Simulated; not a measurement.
Si2N (3 atoms in the cell), run with an electronic-structure code.

```
crystal:
  lattice:
    - [2.7189384, 0.0, 0.0]
    - [-1.3594696, 2.3546704, 0.0]
    - [0.0, 0.0, 2.87086]
  atoms:
    - { symbol: Si, position: [0.3333, 0.6667, 0.5] }
    - { symbol: Si, position: [0.6666, 0.3333, 0.5] }
    - { symbol: "N", position: [0.0, 0.0, 0.0] }
  symmetry: { tolerance: 0.0003 }
kpoints:
  mp_grid: { grid: [6, 6, 5], shift: [0, 0, 0] }
magnetization:
  spin_polarized: false
scf:
  occupations: { method: fermi_dirac }
  max_iter: 100
hamiltonian:
  pseudopotentials: { kind: paw }
  xc: pbe
basis:
  ecutwfc: 420
output:
  forces: true
  stress: true
  eigenvalues: true
```

Command:
```bash
dft run input.yaml --threads 1 --pin off --max-ram 2560MiB --backend cpu --events-out ev --progress --plain --runs-dir out
```

### Will this run converge, and how?

Converged, in 6 iterations. The residual falls at every step. The input holds a fault (a lattice far too small). The SCF closed all the same, which doesn't make the results meaningful for the real system.

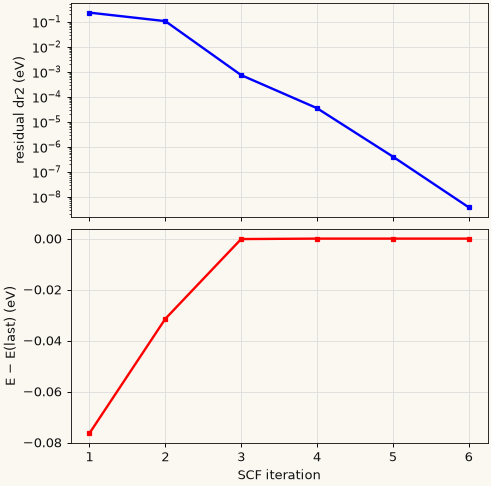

SCF iterations of a calculation: density residual dr2, Harris–Foulkes energy less its last value. The starting density is a sum of atomic densities corrected by a trained network.

Time and hardware: the run behind this (3 atoms in its input) took 1.2 s on one thread of Arm Neoverse V1, with a peak memory of 0.24 GiB. The host was shared, so the time is rough. The program was a development build.
